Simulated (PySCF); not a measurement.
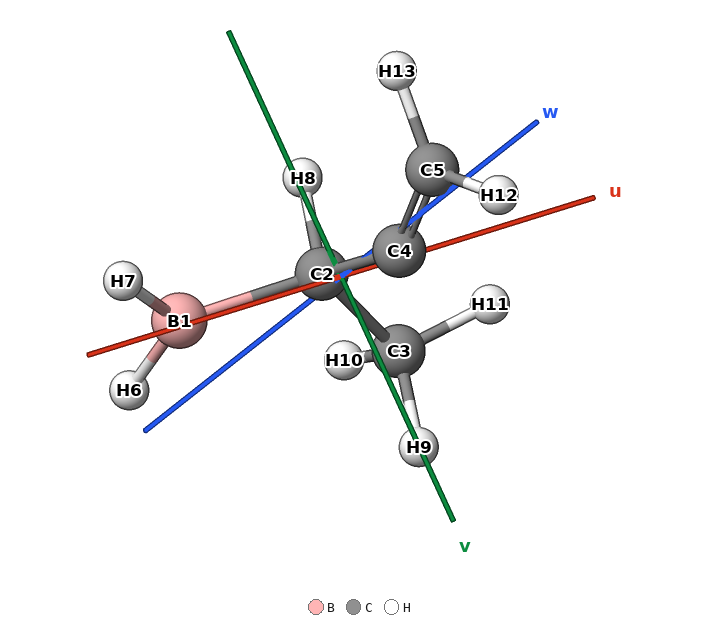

The lines u, v and w are the principal axes of the g tensor. Charge 0, doublet. The computed structure is the end point of a GFN2-xTB optimisation. No frequency run is at hand to confirm it as a minimum. Properties computed with UKS B3LYP, pcH-1 on B C H, non-relativistic, mean-field spin-orbit, GIAO (PySCF 2.14.0).

Along which axis does g lie farthest from the free-electron value?

Along w: the shift is −773 ppm.

Give the principal values and shifts.

```tsv
axis	g	shift (ppm)
u	2.00280	485
v	2.00214	−179
w	2.00155	−773
```

The geometry is semi-empirical. Around B such bond lengths and angles can be off by a tenth of an ångström or more and by several degrees, and values that hang on the shape move with them.

Run time: the PySCF run behind this (13 atoms in its input) took 23 s on one thread of Arm Neoverse V2, with a peak memory of 0.72 GiB. The host was shared, so the time is rough.
